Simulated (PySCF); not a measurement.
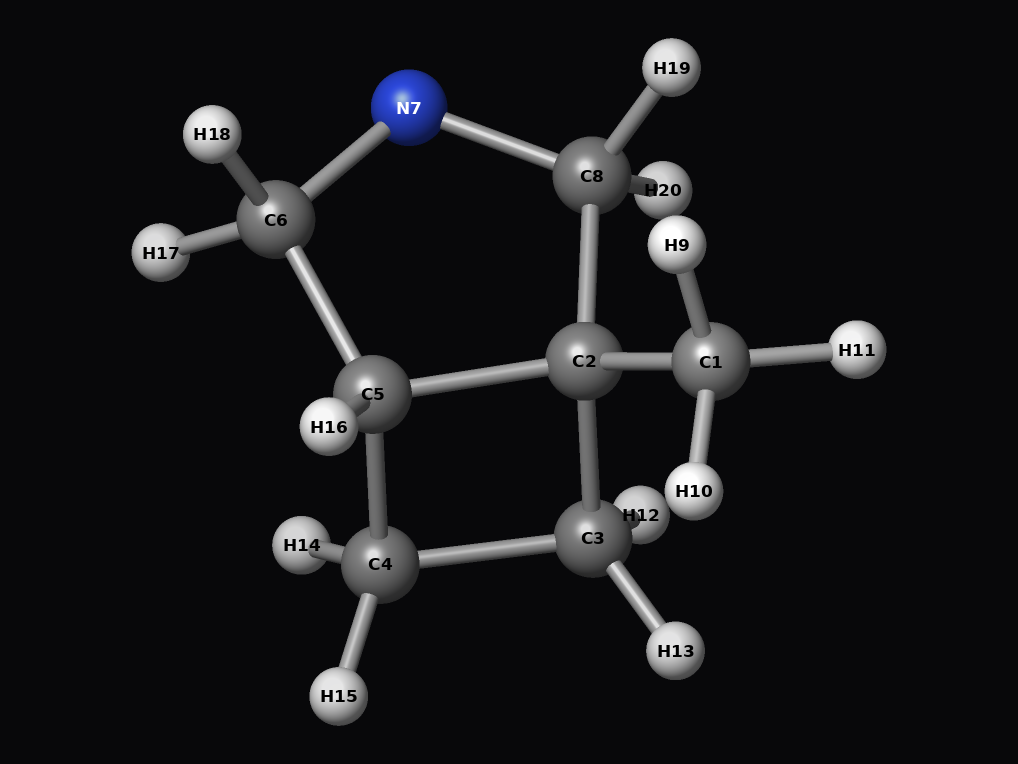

The species is neutral and a spin doublet. The geometry was computed by an optimisation with GFN2-xTB. No frequency run is at hand to confirm it as a minimum. Properties computed with UKS B3LYP, pcH-1 on C H N, non-relativistic (PySCF 2.14.0).

Give the isotropic hyperfine couplings (Fermi-contact term alone) of C1, C2, C3, C4, C5, C6, N7, C8, H9, H10, H11, H12, H13, H14, H15, H16, H17, H18, H19, H20.

```
atom  isotope  a_iso (MHz)
  C1      13C          0.1
  C2      13C         −1.6
  C3      13C         −0.8
  C4      13C         −1.0
  C5      13C          0.0
  C6      13C        −35.1
  N7      14N         33.9
  C8      13C        −35.0
  H9       1H          0.4
 H10       1H          0.5
 H11       1H          0.3
 H12       1H          0.6
 H13       1H         −0.3
 H14       1H         −0.1
 H15       1H          0.0
 H16       1H         −1.9
 H17       1H        114.5
 H18       1H        169.2
 H19       1H        160.6
 H20       1H        128.9
```

Time and hardware: the PySCF run behind this (20 atoms in its input) took 87 s on one thread of AMD EPYC 7B13, with a peak memory of 1 GiB. The host was shared, so the time is rough.
